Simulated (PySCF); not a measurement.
# Saddle-point search of SOF$_{2}$ (part 1 of 3)

The run: saddle-point search of SOF$_{2}$, SMILES O=S(F)F. Method and program: KT2/aug-cc-pVDZ, RKS (PySCF 2.14.0).

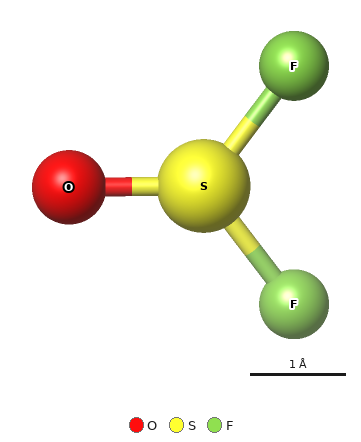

*The input geometry (ball-and-stick view, seen at a tilt).*

Bond lengths as drawn: F–S 1.59 Å and O–S 1.42 Å.

**Input (run.py)**
```python
from pyscf import gto, dft
from pyscf.geomopt.geometric_solver import kernel as optimise

mol = gto.M(
    atom=[
    ('O', (0.735223, -0.502082, -1.351012)),
    ('S', (-0.151300, -0.426200, -0.245700)),
    ('F', (-1.555890, 0.312903, -0.198524)),
    ('F', (0.061647, -1.063386, 1.193082)),
],
    basis='aug-cc-pvdz',
    max_memory=1860,
    charge=0,
    verbose=3,
    spin=0,
)

ks = dft.RKS(mol, xc='kt2')
ks = ks.density_fit(auxbasis='cc-pvqz-jkfit')
converged, mol_eq = optimise(ks, maxsteps=60, transition=True, hessian=True)
print('converged:', converged)
print(mol_eq.tostring())

ks.reset(mol_eq)
mol = mol_eq
ks.kernel()
energy = ks.e_tot
print(f'total energy: {energy:.8f} hartree')
```

Machine: 1 thread of AMD EPYC (Zen 3), 16 GiB of memory available, shared host.

Run as:
```bash
OMP_NUM_THREADS=1 python run.py
```

**Output**
```
converged SCF energy = -679.685283828662

#|     Arguments passed to driver run_optimizer():      |#
customengine              <pyscf.geomopt.geometric_solver.PySCFEngine object>
maxiter                   60
transition                True
----------------------------------------------------------
 Transition state optimization requested.
Custom engine selected.
Requested bond order-based connectivity but it is not available in the current engine
Bonds will be generated from interatomic distances less than 1.20 times sum of covalent radii
12 internal coordinates being used (instead of 12 Cartesians)
Internal coordinate system (atoms numbered from 1):
Distance 1-2
Distance 2-3
Distance 2-4
Angle 1-2-4
Angle 3-2-4
Out-of-Plane 2-1-3-4
Translation-X 1-4
Translation-Y 1-4
Translation-Z 1-4
Rotation-A 1-4
Rotation-B 1-4
Rotation-C 1-4
<class 'geometric.internal.Distance'> : 3
<class 'geometric.internal.Angle'> : 2
<class 'geometric.internal.OutOfPlane'> : 1
<class 'geometric.internal.TranslationX'> : 1
<class 'geometric.internal.TranslationY'> : 1
<class 'geometric.internal.TranslationZ'> : 1
<class 'geometric.internal.RotationA'> : 1
<class 'geometric.internal.RotationB'> : 1
<class 'geometric.internal.RotationC'> : 1
> ===== Optimization Info: ====
> Job type: Transition state optimization
> Maximum number of optimization cycles: 60
> Initial / maximum trust radius (Angstrom): 0.010 / 0.030
> Convergence Criteria:
> Will converge when all 5 criteria are reached:
>  |Delta-E| < 1.00e-06
>  RMS-Grad  < 3.00e-04
>  Max-Grad  < 4.50e-04
>  RMS-Disp  < 1.20e-03
>  Max-Disp  < 1.80e-03
> === End Optimization Info ===

Geometry optimization cycle 1
Cartesian coordinates (Angstrom)
 Atom        New coordinates             dX        dY        dZ
   O   0.735223  -0.502082  -1.351012    0.000000  0.000000  0.000000
   S  -0.151300  -0.426200  -0.245700    0.000000  0.000000  0.000000
   F  -1.555890   0.312903  -0.198524    0.000000  0.000000  0.000000
   F   0.061647  -1.063386   1.193082    0.000000  0.000000 -0.000000

WARN: Mole.unit (angstrom) is changed to Bohr

converged SCF energy = -679.685283827968
--------------- DFRKS_Scanner gradients ---------------
         x                y                z
0 O    -0.0598613840     0.0051985510     0.0746701257
1 S    -0.0195260564     0.0016743670     0.0243286953
2 F     0.1009644043    -0.0556233418     0.0035456713
3 F    -0.0217947952     0.0488051488    -0.1023646045
----------------------------------------------
cycle 1: E = -679.685283828  dE = -679.685  norm(grad) = 0.191828
>> Using Hessian data provided via params...
>> Initial Cartesian Hessian Eigenvalues
Hessian Eigenvalues:  -8.304e-01 -9.272e-02 -7.154e-02 -3.912e-02 -3.730e-02 -3.591e-02  5.544e-02
 5.987e-02  6.737e-02  5.005e-01  9.086e-01  1.750e+00    .....    5.005e-01  9.086e-01  1.750e+00

== Summary of harmonic free energy analysis ==
Note: Rotational symmetry is set to 1 regardless of true symmetry
3 Imaginary Frequencies (cm^-1): 933.754i 361.901i 295.241i
Note: Free energy does not include contribution from imaginary mode(s)

Free energy contributions calculated at @ 300.00 K:
Zero-point vibrational energy:                                    4.5424 kcal/mol
H   (Trans + Rot + Vib = Tot):   1.4904 +   0.8942 +   0.0793 =   2.4640 kcal/mol
S   (Trans + Rot + Vib = Tot):  39.3275 +  24.6507 +   0.3258 =  64.3041 cal/mol/K
TS  (Trans + Rot + Vib = Tot):  11.7983 +   7.3952 +   0.0977 =  19.2912 kcal/mol

Ground State Electronic Energy    : E0                        =  -679.68528383 au (   -426508.9550 kcal/mol)
Free Energy Correction (Harmonic) : ZPVE + [H-TS]_T,R,V       =    -0.01957706 au (       -12.2848 kcal/mol)
Gibbs Free Energy (Harmonic)      : E0 + ZPVE + [H-TS]_T,R,V  =  -679.70486089 au (   -426521.2398 kcal/mol)

Step    0 : Gradient = 9.591e-02/1.155e-01 (rms/max) Energy = -679.6852838280
Hessian Eigenvalues:  -8.523e-01 -1.836e-01 -6.222e-02 -1.301e-03  2.647e-04  3.188e-03  1.844e-01
 2.299e-01  2.686e-01  4.234e-01  5.032e-01  7.749e-01    .....    4.234e-01  5.032e-01  7.749e-01

Geometry optimization cycle 2
Cartesian coordinates (Angstrom)
 Atom        New coordinates             dX        dY        dZ
   O   0.739885  -0.501769  -1.358780    0.004662  0.000313 -0.007768
   S  -0.150855  -0.426686  -0.245056    0.000445 -0.000486  0.000644
   F  -1.565377   0.319391  -0.202304   -0.009487  0.006488 -0.003780
   F   0.066009  -1.069615   1.203827    0.004362 -0.006229  0.010745
converged SCF energy = -679.691922744803
--------------- DFRKS_Scanner gradients ---------------
         x                y                z
0 O    -0.0508594931     0.0043034724     0.0637642208
1 S    -0.0211387282     0.0018388615     0.0263429076
2 F     0.0927154870    -0.0515013127     0.0044017552
3 F    -0.0209527961     0.0454273250    -0.0943347501
----------------------------------------------
cycle 2: E = -679.691922745  dE = -0.00663892  norm(grad) = 0.174599
Step    1 : Displace = 1.003e-02/1.321e-02 (rms/max) Trust = 1.000e-02 (=) Grad = 8.730e-02/1.068e-01 (rms/max) E (change) = -679.6919227448 (-6.639e-03) Quality = 0.999
Hessian Eigenvalues:  -8.523e-01 -1.852e-01 -6.208e-02 -1.680e-03  2.399e-04  3.185e-03  1.829e-01
 2.306e-01  2.687e-01  4.166e-01  5.057e-01  7.661e-01    .....    4.166e-01  5.057e-01  7.661e-01

Geometry optimization cycle 3
Cartesian coordinates (Angstrom)
 Atom        New coordinates             dX        dY        dZ
   O   0.745069  -0.500906  -1.368876    0.005184  0.000864 -0.010096
   S  -0.150043  -0.427629  -0.243787    0.000812 -0.000942  0.001269
   F  -1.578321   0.328864  -0.209158   -0.012944  0.009473 -0.006854
   F   0.073098  -1.078991   1.219292    0.007089 -0.009376  0.015465
converged SCF energy = -679.700128382806
--------------- DFRKS_Scanner gradients ---------------
         x                y                z
0 O    -0.0399004832     0.0031855953     0.0505276490
1 S    -0.0219989201     0.0019395593     0.0275392019
2 F     0.0814986453    -0.0459262582     0.0056182500
3 F    -0.0198587339     0.0408930375    -0.0835286263
----------------------------------------------
cycle 3: E = -679.700128383  dE = -0.00820564  norm(grad) = 0.152407
Step    2 : Displace = 1.427e-02/1.946e-02 (rms/max) Trust = 1.414e-02 (+) Grad = 7.620e-02/9.510e-02 (rms/max) E (change) = -679.7001283828 (-8.206e-03) Quality = 0.997
Hessian Eigenvalues:  -8.523e-01 -1.853e-01 -6.188e-02 -1.679e-03  2.402e-04  3.184e-03  1.828e-01
 2.304e-01  2.687e-01  4.070e-01  5.052e-01  7.514e-01    .....    4.070e-01  5.052e-01  7.514e-01

Geometry optimization cycle 4
Cartesian coordinates (Angstrom)
 Atom        New coordinates             dX        dY        dZ
   O   0.749078  -0.498647  -1.381278    0.004009  0.002259 -0.012402
   S  -0.148746  -0.429351  -0.241044    0.001298 -0.001723  0.002742
   F  -1.595274   0.342692  -0.222161   -0.016952  0.013828 -0.013003
   F   0.084988  -1.093349   1.241320    0.011890 -0.014358  0.022028
converged SCF energy = -679.709590626932
--------------- DFRKS_Scanner gradients ---------------
         x                y                z
0 O    -0.0274856600     0.0019352678     0.0355869272
1 S    -0.0211615078     0.0017311324     0.0268447488
2 F     0.0668746471    -0.0386535262     0.0072720019
3 F    -0.0185221642     0.0351249387    -0.0695960072
----------------------------------------------
cycle 4: E = -679.709590627  dE = -0.00946224  norm(grad) = 0.125047
Step    3 : Displace = 2.042e-02/2.896e-02 (rms/max) Trust = 2.000e-02 (+) Grad = 6.252e-02/8.013e-02 (rms/max) E (change) = -679.7095906269 (-9.462e-03) Quality = 0.995
Hessian Eigenvalues:  -8.523e-01 -1.862e-01 -6.146e-02 -1.678e-03  2.396e-04  3.183e-03  1.825e-01
 2.281e-01  2.686e-01  3.913e-01  5.044e-01  7.421e-01    .....    3.913e-01  5.044e-01  7.421e-01

Geometry optimization cycle 5
Cartesian coordinates (Angstrom)
 Atom        New coordinates             dX        dY        dZ
   O   0.747004  -0.492762  -1.394791   -0.002074  0.005885 -0.013513
   S  -0.147121  -0.432636  -0.234674    0.001624 -0.003285  0.006370
   F  -1.614583   0.362380  -0.247756   -0.019309  0.019688 -0.025595
   F   0.105405  -1.115279   1.271624    0.020417 -0.021930  0.030304
converged SCF energy = -679.719314606975
--------------- DFRKS_Scanner gradients ---------------
         x                y                z
0 O    -0.0153019327     0.0007296896     0.0207819154
1 S    -0.0172763382     0.0009985850     0.0232638424
2 F     0.0494285399    -0.0300101175     0.0092539042
3 F    -0.0171717015     0.0284997354    -0.0533187976
----------------------------------------------
cycle 5: E = -679.719314607  dE = -0.00972398  norm(grad) = 0.0942691
Step    4 : Displace = 2.960e-02/4.300e-02 (rms/max) Trust = 2.828e-02 (+) Grad = 4.713e-02/6.285e-02 (rms/max) E (change) = -679.7193146070 (-9.724e-03) Quality = 0.991
Hessian Eigenvalues:  -8.523e-01 -1.872e-01 -5.928e-02 -1.655e-03  2.407e-04  3.180e-03  1.818e-01
 2.179e-01  2.685e-01  3.722e-01  5.037e-01  7.390e-01    .....    3.722e-01  5.037e-01  7.390e-01

Geometry optimization cycle 6
Cartesian coordinates (Angstrom)
 Atom        New coordinates             dX        dY        dZ
   O   0.737264  -0.484402  -1.403974   -0.009740  0.008360 -0.009183
   S  -0.146269  -0.436569  -0.225350    0.000853 -0.003933  0.009324
   F  -1.628624   0.381619  -0.280009   -0.014041  0.019239 -0.032253
   F   0.129479  -1.138760   1.300487    0.024074 -0.023480  0.028863
converged SCF energy = -679.726203227691
--------------- DFRKS_Scanner gradients ---------------
         x                y                z
0 O    -0.0075456767     0.0001964657     0.0107332453
1 S    -0.0118061511    -0.0003349795     0.0187996377
2 F     0.0353831613    -0.0229591505     0.0105823248
3 F    -0.0162767780     0.0233198993    -0.0402323404
----------------------------------------------
cycle 6: E = -679.726203228  dE = -0.00688862  norm(grad) = 0.0705944
Step    5 : Displace = 3.131e-02/4.459e-02 (rms/max) Trust = 3.000e-02 (+) Grad = 3.530e-02/4.927e-02 (rms/max) E (change) = -679.7262032277 (-6.889e-03) Quality = 0.993
Hessian Eigenvalues:  -8.523e-01 -1.804e-01 -5.393e-02 -1.627e-03  2.436e-04  3.180e-03  1.805e-01
 2.002e-01  2.684e-01  3.604e-01  5.025e-01  7.387e-01    .....    3.604e-01  5.025e-01  7.387e-01

Geometry optimization cycle 7
Cartesian coordinates (Angstrom)
 Atom        New coordinates             dX        dY        dZ
   O   0.723045  -0.475501  -1.408001   -0.014219  0.008900 -0.004027
   S  -0.146976  -0.440216  -0.214380   -0.000707 -0.003647  0.010970
   F  -1.637852   0.399035  -0.314263   -0.009228  0.017417 -0.034254
   F   0.155105  -1.161644   1.325072    0.025626 -0.022884  0.024585
converged SCF energy = -679.731001602726
--------------- DFRKS_Scanner gradients ---------------
         x                y                z
0 O    -0.0034088516     0.0002785963     0.0044160260
1 S    -0.0058703167    -0.0020164235     0.0143965096
2 F     0.0249099453    -0.0175964734     0.0112620788
3 F    -0.0157410447     0.0194461511    -0.0301091560
----------------------------------------------
cycle 7: E = -679.731001603  dE = -0.00479838  norm(grad) = 0.0535393
Step    6 : Displace = 3.072e-02/4.212e-02 (rms/max) Trust = 3.000e-02 (=) Grad = 2.677e-02/3.915e-02 (rms/max) E (change) = -679.7310016027 (-4.798e-03) Quality = 0.997
Hessian Eigenvalues:  -8.523e-01 -1.714e-01 -4.628e-02 -1.818e-03  2.004e-04  3.189e-03  1.769e-01
 1.862e-01  2.683e-01  3.594e-01  5.012e-01  7.390e-01    .....    3.594e-01  5.012e-01  7.390e-01

Geometry optimization cycle 8
Cartesian coordinates (Angstrom)
 Atom        New coordinates             dX        dY        dZ
   O   0.706689  -0.467096  -1.407166   -0.016356  0.008405  0.000835
   S  -0.149865  -0.443073  -0.202433   -0.002889 -0.002857  0.011947
   F  -1.643929   0.415383  -0.349726   -0.006078  0.016348 -0.035463
   F   0.182266  -1.183767   1.345054    0.027161 -0.022123  0.019982
converged SCF energy = -679.73463554766
--------------- DFRKS_Scanner gradients ---------------
         x                y                z
0 O    -0.0016544011     0.0007491035     0.0004888779
1 S     0.0001322285    -0.0037047464     0.0101035649
2 F     0.0169525703    -0.0134447295     0.0114992887
3 F    -0.0154254737     0.0163640789    -0.0218987960
----------------------------------------------
cycle 8: E = -679.734635548  dE = -0.00363394  norm(grad) = 0.041292
Step    7 : Displace = 3.034e-02/4.001e-02 (rms/max) Trust = 3.000e-02 (=) Grad = 2.065e-02/3.139e-02 (rms/max) E (change) = -679.7346355477 (-3.634e-03) Quality = 1.000
Hessian Eigenvalues:  -8.523e-01 -1.665e-01 -3.658e-02 -2.077e-03  2.162e-04  3.264e-03  1.686e-01
 1.833e-01  2.683e-01  3.656e-01  5.009e-01  7.390e-01    .....    3.656e-01  5.009e-01  7.390e-01

Geometry optimization cycle 9
Cartesian coordinates (Angstrom)
 Atom        New coordinates             dX        dY        dZ
   O   0.691262  -0.460628  -1.402183   -0.015427  0.006468  0.004984
   S  -0.154932  -0.444657  -0.190812   -0.005067 -0.001583  0.011621
   F  -1.647993   0.430039  -0.383228   -0.004064  0.014655 -0.033502
   F   0.208761  -1.203526   1.359236    0.026495 -0.019759  0.014182
converged SCF energy = -679.737430755091
--------------- DFRKS_Scanner gradients ---------------
         x                y                z
0 O    -0.0013562125     0.0013903029    -0.0017772716
1 S     0.0054151960    -0.0050939845     0.0061676662
2 F     0.0112509403    -0.0103476315     0.0114024389
3 F    -0.0152097517     0.0139304751    -0.0154217192
----------------------------------------------
cycle 9: E = -679.737430755  dE = -0.00279521  norm(grad) = 0.0335729
Step    8 : Displace = 2.789e-02/3.654e-02 (rms/max) Trust = 3.000e-02 (=) Grad = 1.679e-02/2.575e-02 (rms/max) E (change) = -679.7374307551 (-2.795e-03) Quality = 0.998
Hessian Eigenvalues:  -8.523e-01 -1.664e-01 -2.682e-02 -2.060e-03  3.587e-04  3.309e-03  1.621e-01
 1.834e-01  2.684e-01  3.771e-01  5.020e-01  7.390e-01    .....    3.771e-01  5.020e-01  7.390e-01

Geometry optimization cycle 10
Cartesian coordinates (Angstrom)
 Atom        New coordinates             dX        dY        dZ
   O   0.675699  -0.455899  -1.392236   -0.015562  0.004729  0.009947
   S  -0.163308  -0.444975  -0.177847   -0.008377 -0.000318  0.012965
   F  -1.651518   0.445344  -0.419416   -0.003525  0.015305 -0.036188
   F   0.238948  -1.223852   1.369061    0.030187 -0.020326  0.009826
converged SCF energy = -679.740128761638
--------------- DFRKS_Scanner gradients ---------------
         x                y                z
0 O    -0.0018673470     0.0021752429    -0.0031973030
1 S     0.0104564972    -0.0062662539     0.0019225626
2 F     0.0066457779    -0.0076634971     0.0110575491
3 F    -0.0150197840     0.0116605580    -0.0094211931
----------------------------------------------
cycle 10: E = -679.740128762  dE = -0.00269801  norm(grad) = 0.02909
Step    9 : Displace = 2.989e-02/3.891e-02 (rms/max) Trust = 3.000e-02 (=) Grad = 1.455e-02/2.122e-02 (rms/max) E (change) = -679.7401287616 (-2.698e-03) Quality = 0.997
Hessian Eigenvalues:  -8.523e-01 -1.669e-01 -2.008e-02 -2.012e-03  4.350e-04  3.283e-03  1.568e-01
 1.837e-01  2.684e-01  3.925e-01  5.029e-01  7.400e-01    .....    3.925e-01  5.029e-01  7.400e-01

Geometry optimization cycle 11
Cartesian coordinates (Angstrom)
 Atom        New coordinates             dX        dY        dZ
   O   0.662209  -0.453872  -1.377891   -0.013490  0.002027  0.014345
   S  -0.174703  -0.443937  -0.164497   -0.011395  0.001038  0.013350
   F  -1.655124   0.459821  -0.453955   -0.003606  0.014477 -0.034539
   F   0.270338  -1.242656   1.373089    0.031390 -0.018803  0.004028
converged SCF energy = -679.74269841581
--------------- DFRKS_Scanner gradients ---------------
         x                y                z
0 O    -0.0026703987     0.0028893642    -0.0040014773
1 S     0.0145089559    -0.0069285529    -0.0021835149
2 F     0.0033062245    -0.0055880290     0.0106158237
3 F    -0.0148505142     0.0096568746    -0.0042634279
----------------------------------------------
cycle 11: E = -679.742698416  dE = -0.00256965  norm(grad) = 0.027957
Step   10 : Displace = 2.944e-02/3.740e-02 (rms/max) Trust = 3.000e-02 (=) Grad = 1.398e-02/1.822e-02 (rms/max) E (change) = -679.7426984158 (-2.570e-03) Quality = 0.996
Hessian Eigenvalues:  -8.523e-01 -1.611e-01 -2.026e-02 -2.027e-03  3.377e-04  3.463e-03  1.526e-01
 1.841e-01  2.684e-01  4.059e-01  5.030e-01  7.415e-01    .....    4.059e-01  5.030e-01  7.415e-01
```

The PySCF run behind this (4 atoms in its input) needed 3.3 min of wall time on one thread of AMD EPYC 7R13 (Zen 3). The machine was shared with other jobs.
